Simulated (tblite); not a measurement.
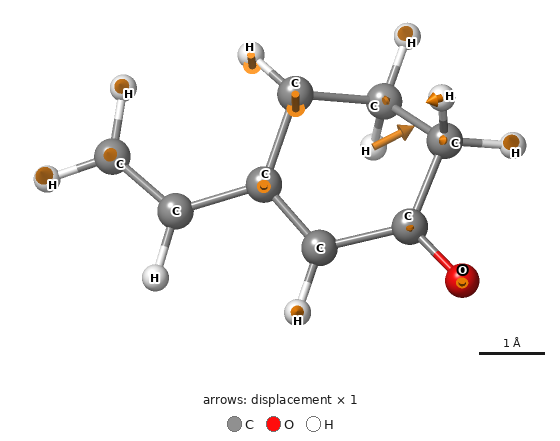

This is a relaxation of C8H9O (multiplicity 2). The starting structure is drawn; orange arrows show the displacements, at their true length. The two geometries are superimposed by the best rigid fit.

A ball-and-stick model, seen at a tilt.

Theory: GFN2-xTB geometry optimisation, gas phase (tblite). 

Q: What did the optimiser do to the structure, and how much energy did it gain?

A: The largest move after the best rigid fit is that of a C atom, 0.75 Å. Largest moves by element: C 0.75 Å, H 0.73 Å, O 0.18 Å. Near-neighbour distances that change, for instance: C–C 1.487 → 1.375 Å, C–O 1.282 → 1.223 Å, C–C 1.352 → 1.403 Å, C–C 1.530 → 1.483 Å. Bond angles that change, for instance: C–C–C 105.7° → 121.6°, C–C–H 112.0° → 120.3°, C–C–H 110.8° → 117.8°. Among other motions, torsion angles change about C–C by about 20°. After 119 geometry steps the energy has fallen by 1.295 eV.

Cost: the GFN2-xTB geometry optimisation behind this (18 atoms in its input) took 0.84 s of wall time on one thread of AMD EPYC 7B13, with a peak memory of 0.18 GiB. The host was shared with other jobs.
